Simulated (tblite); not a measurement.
**Frequency calculation of C₂H₃F₂O**

C₂H₃F₂O, multiplicity 2, computed with GFN2-xTB harmonic vibrations, gas phase (tblite 0.8.0).

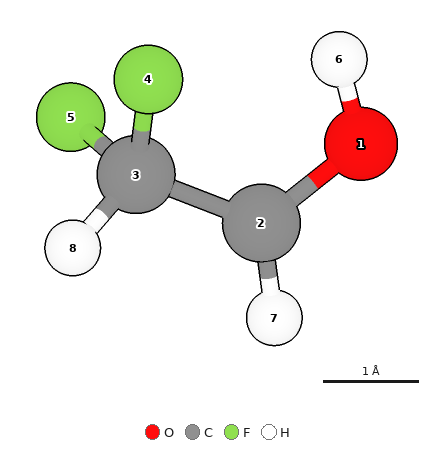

Figure 1. The input geometry (ball-and-stick view, seen at an oblique angle; atoms are numbered from 1 in the order of the input).

Summary:

```tsv
quantity	value
outcome	converged
total energy	−524.1220 eV
zero-point energy	30.3470 kcal/mol
hardware	1 CPU thread, shared host
peak memory	0.32 GiB
```

Input file:
```
{"job": {"kind": "ir", "xc": "GFN2-xTB", "basis": "xTB"}, "charge": 0, "multiplicity": 2}
O      1.280684    -0.732862    -0.588702
C      0.100692    -0.773456     0.070007
C     -0.548014     0.457956     0.543494
F      0.377808     1.334477     1.031707
F     -1.167397     1.171325    -0.474217
H      1.649881     0.161727    -0.548985
H     -0.416583    -1.710787     0.031674
H     -1.314297     0.284405     1.310732
```

The first line tells a small driver script what to run in tblite; the rest is the geometry in Å.

Launch command:
```bash
OMP_NUM_THREADS=1 python <driver script> task.json out
```

Log:
```
mode    cm-1     km/mol
  1      56.4      5.30
  2     216.1     12.50
  3     245.6     13.88
  4     432.9      7.62
  5     468.2     18.44
  6     509.0    176.26
  7     700.3     27.17
  8     830.2    260.49
  9     921.9     63.14
 10    1020.7    112.51
 11    1123.7     92.22
 12    1223.1      8.95
 13    1241.5     68.49
 14    1277.3      0.31
 15    1402.9     82.26
 16    2920.3     20.19
 17    3175.1      3.34
 18    3463.2     46.54
ZPE 126.973  H(298)-E 144.590  G(298)-E 49.338 kJ/mol  S 319.48 J/(mol K)
```

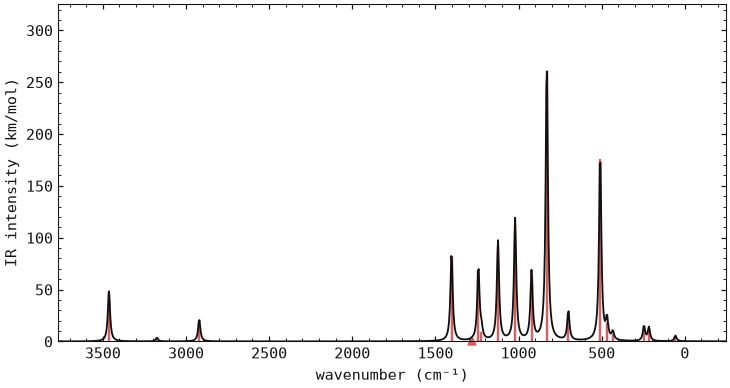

Figure 2. Harmonic infrared spectrum, unscaled: sticks (degenerate modes added up, dark ones marked on the axis) with a Lorentzian envelope of 16 cm⁻¹ full width, scaled to the tallest stick. 18 modes from 56 to 3463 cm⁻¹, none imaginary. The strongest line is at 830 cm⁻¹ (260 km/mol).

Time and hardware: the GFN2-xTB harmonic vibrations run behind this (8 atoms in its input) needed 0.31 s (wall time) on one thread of Arm Neoverse N1. The machine was shared with other jobs, which can slow a run.
